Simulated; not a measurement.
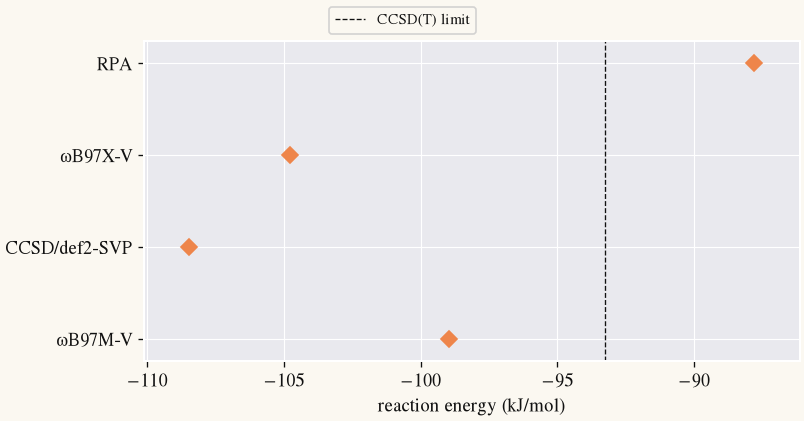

Electronic reaction energy of C₂H₈InN (C[NH][InH][CH3]) + HF (F) → CH₅FInN (C[NH][InH][F]) + CH₄ (C) (SMILES in brackets) at several levels (functionals in def2-TZVPP unless a basis is named), isolated molecules at PBE0-D4 triple-zeta geometries, minima by their frequencies, no zero-point or thermal terms. The line is frozen-core CCSD(T) at the basis limit (MP2 extrapolated from triple and quadruple zeta, plus CCSD(T) less MP2 in a smaller set). RPA holds a correlation term that converges slowly with the basis, so part of the distance to the limit is basis error. The distance of CCSD/def2-SVP to the limit includes basis error. Core potentials past Kr. The limit lies 5.1 kJ/mol from CCSD(T)/def2-TZVPP, so the line itself is uncertain by a part of that.

Q: What range do the values span, the line included?

A: From −108.5 kJ/mol (CCSD/def2-SVP) to −87.8 kJ/mol (RPA).

Q: Which level comes closest to the line (CCSD(T) limit), and which misses most?

A: Closest RPA (−87.8 kJ/mol), against −93.3 kJ/mol; farthest CCSD/def2-SVP (−108.5 kJ/mol).

Known limits of this run: outer-core shells are correlated without core-valence functions, which makes the correlated values less sure; spin-orbit coupling is left out, and with In it can shift these values; one conformer of each flexible molecule.
